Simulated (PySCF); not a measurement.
**C$_{3}$H$_{9}$FSeSi$_{2}$ (SMILES F[C@]1([SiH2][SeH])CC[SiH2]1): density, localisation and related maps**

The calculation's input:

```
{"job": {"kind": "uv", "xc": "CAM-B3LYP", "basis": "def2-SVPD", "nstates": 8, "ntriplets": 3}, "charge": 0, "multiplicity": 1}
F      1.221680     1.383951    -0.330795
C      0.345046     0.338659     0.029706
Si     1.273167    -1.289984    -0.332040
Se     3.166720    -1.287657     0.938124
C     -1.008036     0.480399    -0.690297
C     -1.957356     0.335715     0.513249
Si    -0.521603     0.595137     1.750303
H      0.479508    -2.428505     0.118115
H      1.630426    -1.374842    -1.747188
H      3.411515     0.116085     0.798131
H     -1.173834    -0.250973    -1.481389
H     -1.076049     1.475630    -1.128626
H     -2.773976     1.053094     0.513473
H     -2.398374    -0.658313     0.558764
H     -0.349823     1.952552     2.257028
H     -0.276611    -0.432005     2.756998
```

Command:

```sh
OMP_NUM_THREADS=1 python probes_run.py task.json out
```

Geometry: GFN2-xTB.

The calculation used CAM-B3LYP/def2-SVPD, SCF density, gas phase (PySCF 2.14.0).

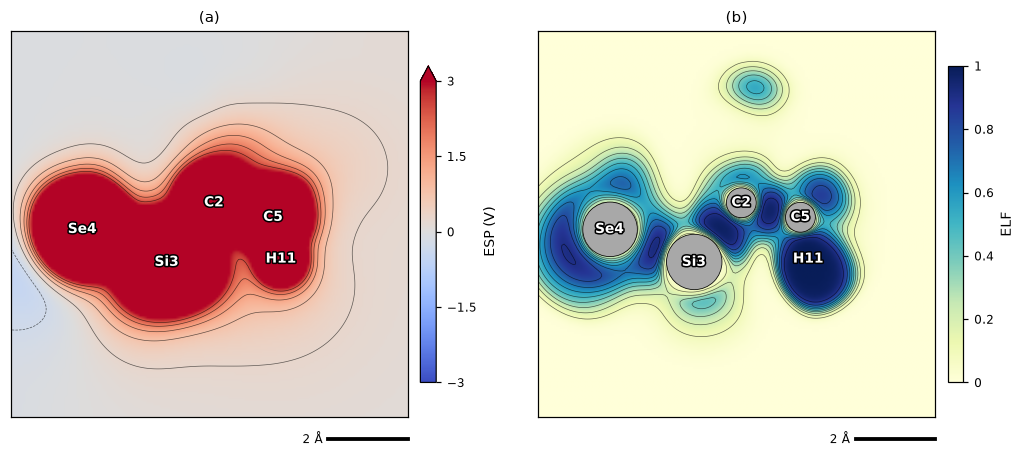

Figure 1. (a) electrostatic potential; (b) ELF on the plane of atoms C2, Si3 and Se4. Grey discs cover the atomic cores in the ELF map.

Question: Describe what can be read from this map.

Answer:
- Atoms in the plane: C, Si, Se and H.
- C–C (1.54 Å): the ELF peaks at about 0.95 between the atoms (localised, covalent bonding).
- C–Si (1.91 Å): the ELF peaks at about 1 between the atoms (a shared electron pair).
- Si–Se (2.28 Å): the ELF peaks at about 0.90 between the atoms, as expected for localised, covalent bonding.
- C–H (1.09 Å): the ELF climbs to about 1 towards the hydrogen, as it does in any bond to H (an ordinary covalent bond to hydrogen).
- The ELF also peaks beside Se4, away from the bonds: lone-pair regions.
- In this plane, outside the dense part of the molecule, the potential is most negative (−0.5 V) near Se4.

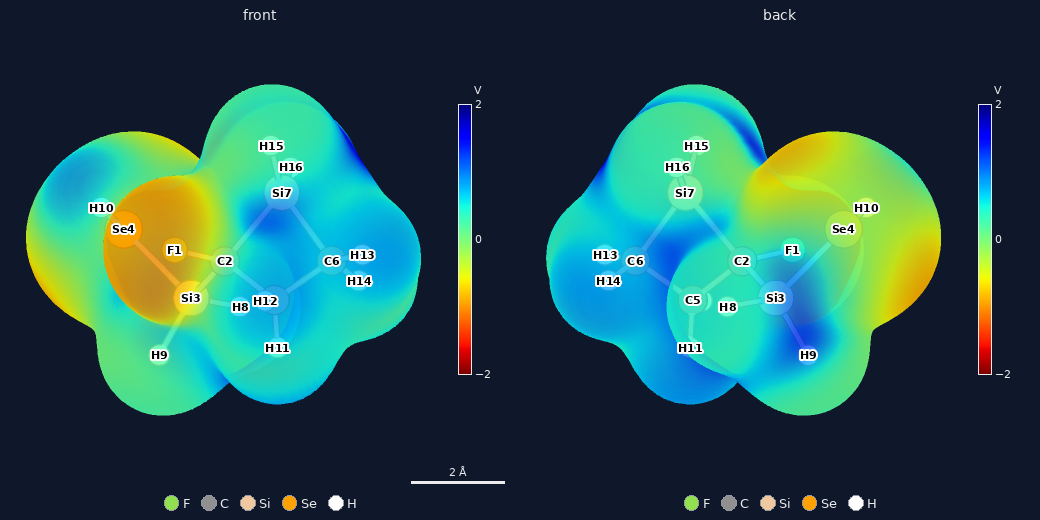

Figure 2. The molecular electrostatic potential painted on the density surface at 0.002 e/bohr³, seen from the front and from behind; red is negative and blue positive.

Question: Which sites attract a positive test charge, and which a negative one?

Answer: A positive charge is drawn to the negative regions and a negative charge to the positive ones. The most negative region (about −1.0 V, or −23 kcal/mol for a unit charge) lies over F1, the most positive (about +1.5 V, or +35 kcal/mol for a unit charge) over Si3 and Si7.

Question: What dipole moment does the calculation give?

Answer: Its dipole moment is 2.60 D.

Cost: the TDDFT CAM-B3LYP/def2-SVPD run behind this (16 atoms in its input) needed 58 s (wall time) on one thread of Intel Xeon 6975P-C, with a peak memory of 1.2 GiB. The host was shared, so the time is rough.
